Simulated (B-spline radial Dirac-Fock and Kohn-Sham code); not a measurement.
The rutherfordium atom. Computed with a B-spline radial atomic code: Dirac partial waves in the static Dirac–Fock field with Furness–McCarthy exchange, no polarisation or absorption.

Before looking at the plot, say what to expect. Its caption: Differential cross section for elastic electron scattering against angle at 3.00 keV, 20.0 keV and 50.0 keV, computed at the marked angles.

At 3.00 keV the cross section is 334 bohr²/sr at 0°, 0.026 at 90° and 0.48 at 180°, with minima near 90° and 140°; the integral is 7.25 bohr². At 20.0 keV the cross section is 586 bohr²/sr at 0°, 0.0032 at 90° and 0.0068 at 180°, with a minimum near 110°; the integral is 2.72 bohr². At 50.0 keV the cross section is 773 bohr²/sr at 0°, 9.8 × 10⁻⁴ at 90° and 9.7 × 10⁻⁴ at 180°, without a marked minimum on this grid; the integral is 1.61 bohr².

The computed plot:

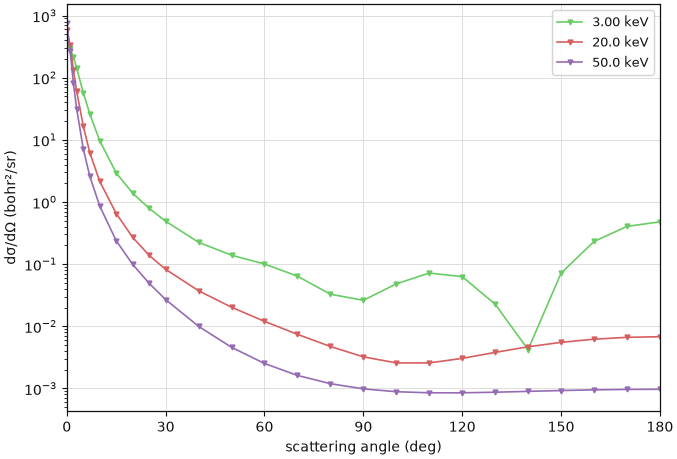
